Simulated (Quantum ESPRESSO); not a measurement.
# KScSe2 (invented, CuAu-ordered zincblende type): band edges, effective masses and transport, part 2 of 6

How do electrons and holes move in KScSe2 (invented, CuAu-ordered zincblende type)? Find the band edges, their curvature and the transport coefficients against doping.

Quantum ESPRESSO 7.5; DFT PBE, scalar-relativistic, plane waves, SG15 norm-conserving pseudopotentials.

So far, gap on the ground-state mesh (eV): step 2 (a first look on a coarse mesh) 1.46.

## (3) Relaxing the structure

Gaps and masses hang on the geometry, which is therefore relaxed at this level first.

Contents of relax.in:

```
&control
   calculation = 'vc-relax'
   prefix = 'x'
   outdir = './tmp'
   pseudo_dir = './pseudo'
   tprnfor = .true.
   tstress = .true.
   forc_conv_thr = 2.0d-05
   etot_conv_thr = 1.0d-07
   nstep = 40
/
&system
   ibrav = 0
   nat = 4
   ntyp = 3
   ecutwfc = 60.0
   occupations = 'fixed'
   nbnd = 18
/
&electrons
   conv_thr = 1.0d-11
   mixing_beta = 0.7
   electron_maxstep = 100
/
&ions
/
&cell
   press_conv_thr = 0.1
/
ATOMIC_SPECIES
 K      39.0983  K.upf
 Sc     44.9559  Sc.upf
 Se     78.9710  Se.upf
CELL_PARAMETERS angstrom
     4.988790000    0.000000000    0.000000000
     0.000000000    4.988790000    0.000000000
     0.000000000    0.000000000    7.055220000
ATOMIC_POSITIONS crystal
 K      0.000000000   0.000000000   0.000000000
 Sc     0.500000000   0.500000000   0.500000000
 Se     0.000000000   0.500000000   0.250000000
 Se     0.500000000   0.000000000   0.750000000
K_POINTS automatic
 6 6 4 0 0 0
```

The run is started by

```sh
> OMP_NUM_THREADS=1 mpirun -n 4 pw.x -nk 4 -in relax.in > relax.out
```

Log:

```text
[banner, memory and clock lines left out]
Program PWSCF v.7.5

     Message from routine setup:
     using ibrav=0 with symmetry is DISCOURAGED, use correct ibrav instead

     G-vector sticks info

     bravais-lattice index     =            0
     lattice parameter (alat)  =       9.4274  a.u.
     unit-cell volume          =    1184.9434 (a.u.)^3
     number of atoms/cell      =            4
     number of atomic types    =            3
     number of electrons       =        32.00
     number of Kohn-Sham states=           18
     kinetic-energy cutoff     =      60.0000  Ry
     charge density cutoff     =     240.0000  Ry
     scf convergence threshold =      1.0E-11
     mixing beta               =       0.7000
     number of iterations used =            8  plain     mixing
     energy convergence thresh.=      1.0E-07
     force convergence thresh. =      2.0E-05
     press convergence thresh. =      1.0E-01
     Exchange-correlation= PBE
                           (   1   4   3   4   0   0   0)
     nstep                     =           40

     celldm(1)=   9.427447  celldm(2)=   0.000000  celldm(3)=   0.000000
     celldm(4)=   0.000000  celldm(5)=   0.000000  celldm(6)=   0.000000

     crystal axes: (cart. coord. in units of alat)
               a(1) = (   1.000000   0.000000   0.000000 )
               a(2) = (   0.000000   1.000000   0.000000 )
               a(3) = (   0.000000   0.000000   1.414215 )

     reciprocal axes: (cart. coord. in units 2 pi/alat)
               b(1) = (  1.000000  0.000000  0.000000 )
               b(2) = (  0.000000  1.000000  0.000000 )
               b(3) = (  0.000000  0.000000  0.707106 )

     PseudoPot. # 1 for K  read from file:
     ./pseudo/K.upf
     Pseudo is Norm-conserving, Zval =  9.0
     Using radial grid of  602 points,  6 beta functions with:
                l(1) =   0
                l(2) =   0
                l(3) =   1
                l(4) =   1
                l(5) =   2
                l(6) =   2

     PseudoPot. # 2 for Sc read from file:
     ./pseudo/Sc.upf
     Pseudo is Norm-conserving, Zval = 11.0
     Using radial grid of  602 points,  6 beta functions with:
                l(1) =   0
                l(2) =   0
                l(3) =   1
                l(4) =   1
                l(5) =   2
                l(6) =   2

     PseudoPot. # 3 for Se read from file:
     ./pseudo/Se.upf
     Pseudo is Norm-conserving, Zval =  6.0
     Using radial grid of  602 points,  6 beta functions with:
                l(1) =   0
                l(2) =   0
                l(3) =   1
                l(4) =   1
[...]
atomic species   valence    mass     pseudopotential
     K                 9.00    39.09830     K ( 1.00)
     Sc               11.00    44.95590     Sc( 1.00)
     Se                6.00    78.97100     Se( 1.00)

      8 Sym. Ops. (no inversion) found

   Cartesian axes

     site n.     atom                  positions (alat units)
         1        K      tau(   1) = (   0.0000000   0.0000000   0.0000000  )
         2        Sc     tau(   2) = (   0.5000000   0.5000000   0.7071073  )
         3        Se     tau(   3) = (   0.0000000   0.5000000   0.3535537  )
         4        Se     tau(   4) = (   0.5000000   0.0000000   1.0606610  )

     number of k points=    30
                       cart. coord. in units 2pi/alat
        k(    1) = (   0.0000000   0.0000000   0.0000000), wk =   0.0138889
        k(    2) = (   0.0000000   0.0000000   0.1767766), wk =   0.0277778
        k(    3) = (   0.0000000   0.0000000  -0.3535531), wk =   0.0138889
        k(    4) = (   0.0000000   0.1666667   0.0000000), wk =   0.0555556
        k(    5) = (   0.0000000   0.1666667   0.1767766), wk =   0.1111111
        k(    6) = (   0.0000000   0.1666667  -0.3535531), wk =   0.0555556
        k(    7) = (   0.0000000   0.3333333   0.0000000), wk =   0.0555556
        k(    8) = (   0.0000000   0.3333333   0.1767766), wk =   0.1111111
        k(    9) = (   0.0000000   0.3333333  -0.3535531), wk =   0.0555556
        k(   10) = (   0.0000000  -0.5000000   0.0000000), wk =   0.0277778
        k(   11) = (   0.0000000  -0.5000000   0.1767766), wk =   0.0555556
        k(   12) = (   0.0000000  -0.5000000  -0.3535531), wk =   0.0277778
        k(   13) = (   0.1666667   0.1666667   0.0000000), wk =   0.0555556
        k(   14) = (   0.1666667   0.1666667   0.1767766), wk =   0.1111111
        k(   15) = (   0.1666667   0.1666667  -0.3535531), wk =   0.0555556
        k(   16) = (   0.1666667   0.3333333   0.0000000), wk =   0.1111111
[...]
Dense  grid:    74469 G-vectors     FFT dimensions: (  48,  48,  72)

     Initial potential from superposition of free atoms

     starting charge      31.5525, renormalised to      32.0000
     Starting wfcs are random

     per-process dynamical memory:    69.7 Mb

     Self-consistent Calculation

     iteration #  1     ecut=    60.00 Ry     beta= 0.70
     Davidson diagonalization with overlap
     ethr =  1.00E-02,  avg # of iterations =  9.4

     total energy              =    -186.29253396 Ry
     estimated scf accuracy    <       0.84447006 Ry

     iteration #  2     ecut=    60.00 Ry     beta= 0.70
     Davidson diagonalization with overlap
     ethr =  2.64E-03,  avg # of iterations =  9.8

     total energy              =    -183.48067626 Ry
     estimated scf accuracy    <      37.21086791 Ry

     iteration #  3     ecut=    60.00 Ry     beta= 0.70
     Davidson diagonalization with overlap
     ethr =  2.64E-03,  avg # of iterations =  7.6

     total energy              =    -186.84072389 Ry
     estimated scf accuracy    <       0.33955510 Ry

     iteration #  4     ecut=    60.00 Ry     beta= 0.70
     Davidson diagonalization with overlap
     ethr =  1.06E-03,  avg # of iterations =  1.3

     total energy              =    -186.79271970 Ry
     estimated scf accuracy    <       0.29114255 Ry

     iteration #  5     ecut=    60.00 Ry     beta= 0.70
     Davidson diagonalization with overlap
     ethr =  9.10E-04,  avg # of iterations =  1.5

     total energy              =    -186.79506159 Ry
     estimated scf accuracy    <       0.14941829 Ry

     iteration #  6     ecut=    60.00 Ry     beta= 0.70
     Davidson diagonalization with overlap
     ethr =  4.67E-04,  avg # of iterations =  1.0

     total energy              =    -186.78470920 Ry
     estimated scf accuracy    <       0.13705716 Ry

     iteration #  7     ecut=    60.00 Ry     beta= 0.70
     Davidson diagonalization with overlap
     ethr =  4.28E-04,  avg # of iterations =  1.1

[...]
k(   25) = (   0.3855846  -0.5783768   0.0000000), wk =   0.0555556
        k(   26) = (   0.3855846  -0.5783768   0.1631039), wk =   0.1111111
        k(   27) = (   0.3855846  -0.5783768  -0.3262078), wk =   0.0555556
        k(   28) = (  -0.5783768  -0.5783768   0.0000000), wk =   0.0138889
        k(   29) = (  -0.5783768  -0.5783768   0.1631039), wk =   0.0277778
        k(   30) = (  -0.5783768  -0.5783768  -0.3262078), wk =   0.0138889

     Dense  grid:    60191 G-vectors     FFT dimensions: (  45,  45,  72)

     Initial potential from superposition of free atoms

     starting charge      31.5525, renormalised to      32.0000
     Starting wfcs are random

     per-process dynamical memory:    62.5 Mb

     Self-consistent Calculation

[...]
c_bands:  4 eigenvalues not converged
     c_bands:  4 eigenvalues not converged
     c_bands:  5 eigenvalues not converged
     c_bands:  1 eigenvalues not converged
     c_bands:  2 eigenvalues not converged
     c_bands:  1 eigenvalues not converged
     c_bands:  2 eigenvalues not converged
     c_bands:  5 eigenvalues not converged
[...]
total energy              =    -186.94459773 Ry
[...]
iteration # 12     ecut=    60.00 Ry     beta= 0.70
     Davidson diagonalization with overlap
     ethr =  6.66E-10,  avg # of iterations =  5.1

     total energy              =    -186.94459782 Ry
     estimated scf accuracy    <       0.00000005 Ry

     iteration # 13     ecut=    60.00 Ry     beta= 0.70
     Davidson diagonalization with overlap
     ethr =  1.67E-10,  avg # of iterations =  1.3

     total energy              =    -186.94459781 Ry
     estimated scf accuracy    <       0.00000003 Ry

     iteration # 14     ecut=    60.00 Ry     beta= 0.70
     Davidson diagonalization with overlap
     ethr =  8.56E-11,  avg # of iterations =  4.9

     total energy              =    -186.94459782 Ry
     estimated scf accuracy    <          9.0E-12 Ry

     iteration # 15     ecut=    60.00 Ry     beta= 0.70
     Davidson diagonalization with overlap
     c_bands:  1 eigenvalues not converged
     ethr =  1.00E-13,  avg # of iterations =  8.7

     total energy              =    -186.94459782 Ry
     estimated scf accuracy    <          2.1E-10 Ry

     iteration # 16     ecut=    60.00 Ry     beta= 0.70
     Davidson diagonalization with overlap
     ethr =  1.00E-13,  avg # of iterations =  5.4

     total energy              =    -186.94459782 Ry
     estimated scf accuracy    <          2.6E-11 Ry

     iteration # 17     ecut=    60.00 Ry     beta= 0.70
     Davidson diagonalization with overlap
     ethr =  1.00E-13,  avg # of iterations =  4.8

     total energy              =    -186.94459782 Ry
     estimated scf accuracy    <          6.0E-12 Ry

     iteration # 18     ecut=    60.00 Ry     beta= 0.70
     Davidson diagonalization with overlap
     ethr =  1.00E-13,  avg # of iterations =  1.0

     total energy              =    -186.94459782 Ry
     estimated scf accuracy    <          1.9E-12 Ry

     iteration # 19     ecut=    60.00 Ry     beta= 0.70
     Davidson diagonalization with overlap
     ethr =  1.00E-13,  avg # of iterations =  1.0

     End of self-consistent calculation

          k = 0.0000 0.0000 0.0000 (  7535 PWs)   bands (ev):

[...]
k = 0.0000 0.0000 0.1631 (  7484 PWs)   bands (ev):

[...]
k = 0.0000 0.0000-0.3262 (  7516 PWs)   bands (ev):

[...]
k =-0.0000 0.1928 0.0000 (  7502 PWs)   bands (ev):

[...]
k =-0.0000 0.1928 0.1631 (  7520 PWs)   bands (ev):

[...]
k =-0.0000 0.1928-0.3262 (  7528 PWs)   bands (ev):

[...]
k =-0.0000 0.3856 0.0000 (  7510 PWs)   bands (ev):

[...]
k =-0.0000 0.3856 0.1631 (  7528 PWs)   bands (ev):

[...]
k =-0.0000 0.3856-0.3262 (  7528 PWs)   bands (ev):

[...]
k = 0.0000-0.5784 0.0000 (  7508 PWs)   bands (ev):

[...]
k = 0.0000-0.5784 0.1631 (  7546 PWs)   bands (ev):

[...]
k = 0.0000-0.5784-0.3262 (  7512 PWs)   bands (ev):

[...]
k = 0.1928 0.1928 0.0000 (  7532 PWs)   bands (ev):

[...]
k = 0.1928 0.1928 0.1631 (  7520 PWs)   bands (ev):

[...]
k = 0.1928 0.1928-0.3262 (  7500 PWs)   bands (ev):

[...]
k = 0.1928 0.3856 0.0000 (  7554 PWs)   bands (ev):

[...]
k = 0.1928 0.3856 0.1631 (  7534 PWs)   bands (ev):

[...]
k = 0.1928 0.3856-0.3262 (  7522 PWs)   bands (ev):

[...]
k = 0.1928-0.5784 0.0000 (  7538 PWs)   bands (ev):

[...]
k = 0.1928-0.5784 0.1631 (  7562 PWs)   bands (ev):

[...]
k = 0.1928-0.5784-0.3262 (  7552 PWs)   bands (ev):

[...]
k = 0.3856 0.3856 0.0000 (  7540 PWs)   bands (ev):

[...]
k = 0.3856 0.3856 0.1631 (  7542 PWs)   bands (ev):

[...]
5.1135   5.3239

          k = 0.3856 0.3856-0.3262 (  7582 PWs)   bands (ev):

[...]
5.1355   5.3128

          k = 0.3856-0.5784 0.0000 (  7524 PWs)   bands (ev):

[...]
5.1046   5.1669

          k = 0.3856-0.5784 0.1631 (  7552 PWs)   bands (ev):

[...]
5.1059   5.1746

          k = 0.3856-0.5784-0.3262 (  7564 PWs)   bands (ev):

   -46.2639 -26.6585 -24.9264 -24.8436 -24.8385 -10.2972 -10.2668 -10.1097
    -8.0254  -8.0059   0.5187   1.1781   1.2517   1.8202   1.9181   2.3096
     5.1075   5.1808

          k =-0.5784-0.5784 0.0000 (  7532 PWs)   bands (ev):

   -46.2638 -26.6573 -24.9256 -24.8433 -24.8433 -10.2939 -10.2939 -10.0986
    -7.9851  -7.9851   0.4026   0.9648   1.3280   1.9825   1.9825   2.4775
     4.9865   4.9865

          k =-0.5784-0.5784 0.1631 (  7520 PWs)   bands (ev):

   -46.2638 -26.6573 -24.9256 -24.8433 -24.8433 -10.2939 -10.2939 -10.0988
    -7.9853  -7.9853   0.4350   1.0361   1.2812   1.9850   1.9850   2.3402
     4.9856   4.9856

          k =-0.5784-0.5784-0.3262 (  7568 PWs)   bands (ev):

   -46.2638 -26.6573 -24.9256 -24.8433 -24.8433 -10.2938 -10.2938 -10.0989
    -7.9855  -7.9855   0.4712   1.1220   1.2308   1.9876   1.9876   2.1921
     4.9847   4.9847

     highest occupied, lowest unoccupied level (ev):     2.7074    4.9847

!    total energy              =    -186.94459782 Ry
     estimated scf accuracy    <          4.9E-14 Ry

     The total energy is the sum of the following terms:
     one-electron contribution =    -101.35351798 Ry
     hartree contribution      =      55.84564175 Ry
     xc contribution           =     -28.89655042 Ry
     ewald contribution        =    -112.54017117 Ry

     convergence has been achieved in  19 iterations

     Forces acting on atoms (cartesian axes, Ry/au):

     atom    1 type  1   force =     0.00000000    0.00000000    0.00000000
     atom    2 type  2   force =     0.00000000    0.00000000    0.00000000
     atom    3 type  3   force =     0.00000000    0.00000000   -0.00000093
     atom    4 type  3   force =     0.00000000    0.00000000    0.00000093

     Total force =     0.000001     Total SCF correction =     0.000000
     SCF correction compared to forces is large: reduce conv_thr to get better values

     Computing stress (Cartesian axis) and pressure

          total   stress  (Ry/bohr**3)                   (kbar)     P=        0.01
   0.00000006   0.00000000   0.00000000            0.01        0.00        0.00
   0.00000000   0.00000006   0.00000000            0.00        0.01        0.00
   0.00000000   0.00000000   0.00000012            0.00        0.00        0.02

     XML data file, charge density, pseudopotentials, collected wavefunctions
```

Run time: 11 min. Hardware: 4 MPI ranks of Arm Neoverse V2, shared host; peak memory 0.14 GiB.

The steps of the relaxation:

| step | energy less that of the first step (eV) | largest force (eV/Å) | volume (Å³) |
| --- | --- | --- | --- |
| 1 | 0.0000 | 2.2478 | 175.59 |
| 2 | -0.3288 | 2.1304 | 171.32 |
| 3 | -0.7854 | 1.9190 | 165.02 |
| 4 | -1.3642 | 1.5124 | 155.83 |
| 5 | -1.8942 | 0.6560 | 142.89 |
| 6 | -1.9560 | 0.0133 | 136.35 |
| 7 | -1.9712 | 0.1331 | 138.42 |
| 8 | -1.9888 | 0.1772 | 140.48 |
| 9 | -2.0122 | 0.1563 | 142.81 |
| 10 | -2.0403 | 0.0642 | 145.57 |
| 11 | -2.0630 | 0.1256 | 148.70 |
| 12 | -2.0689 | 0.1817 | 148.83 |
| 13 | -2.0809 | 0.2482 | 148.36 |
| 14 | -2.1004 | 0.2988 | 147.00 |
| 15 | -2.1255 | 0.2562 | 144.04 |
| 16 | -2.1348 | 0.1085 | 142.12 |
| 17 | -2.1370 | 0.0236 | 141.88 |
| 18 | -2.1372 | 0.0024 | 142.14 |
| 19 | -2.1372 | 0.0000 | 142.21 |
| 20 | -2.1372 | 0.0000 | 142.23 |
| 21 | -2.1369 | 0.0000 | 142.23 |

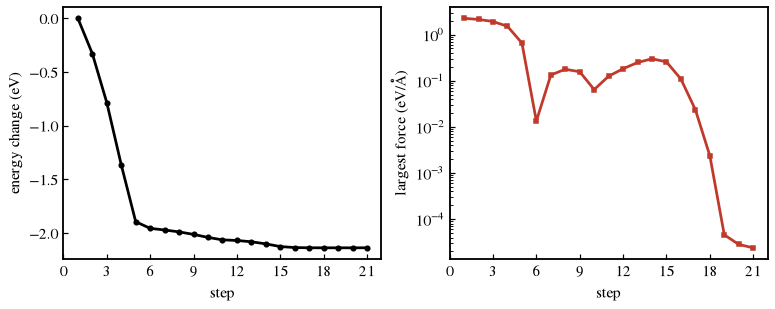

Energy and largest force along the relaxation.

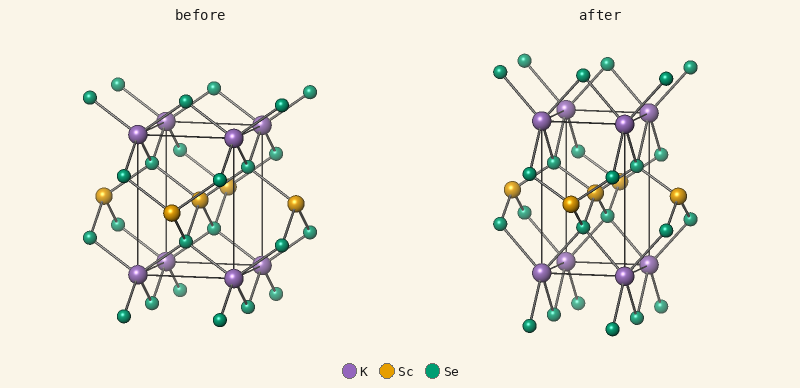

The structure before and after the relaxation, drawn at the same scale.

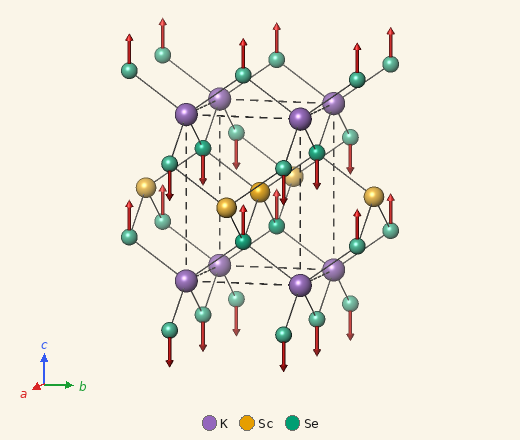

Displacements in the relaxation, exaggerated, measured against the changing cell; the longest in the cell stands for 0.47 Å. Some periodic images of atoms are drawn too.

| cell as run | before | after | change |
| --- | --- | --- | --- |
| a (Å) | 4.989 | 4.313 | -13.6 % |
| b (Å) | 4.989 | 4.313 | -13.6 % |
| c (Å) | 7.055 | 7.647 | +8.4 % |
| volume (Å³/atom) | 43.90 | 35.56 | -19.0 % |

The atoms that moved most (Å, as changes of fractional coordinates times the final cell):

| atom | dx | dy | dz | length |
| --- | --- | --- | --- | --- |
| Se4 | 0.000 | 0.000 | -0.470 | 0.470 |
| Se3 | 0.000 | 0.000 | 0.470 | 0.470 |

Final coordinates:

```xyz
4
Lattice="4.3128 0.0000 0.0000 0.0000 4.3128 0.0000 0.0000 0.0000 7.6466" Properties=species:S:1:pos:R:3 pbc="T T T"
K     0.0000    0.0000    0.0000
Sc    2.1564    2.1564    3.8233
Se    0.0000    2.1564    2.3814
Se    2.1564    0.0000    5.2652
```

Numbers from this step:

| Property | Result |
| --- | --- |
| free energy | -2543.5108 eV |
| energy per atom | -635.8777 eV |
| volume per atom | 35.56 Å³ |
| pressure | 0.001333 GPa |
| gap on the ground-state mesh | 2.277 eV |

The relaxation ends with a largest force of 2.4e-5 eV/Å.

(Continued in part 3 of 6.)

[Launcher and loader lines and one remark on files are left out of these logs.]

[Logs are printed without paths, hosts, clocks, repeated set-up lines and the standing remarks that a program may print on its own settings, such as how far it seeks lower states.]

[Hosts, paths, dates, database ids (printed as entryN), source tags and the programs' standing remarks are cut or masked in the printed files.]
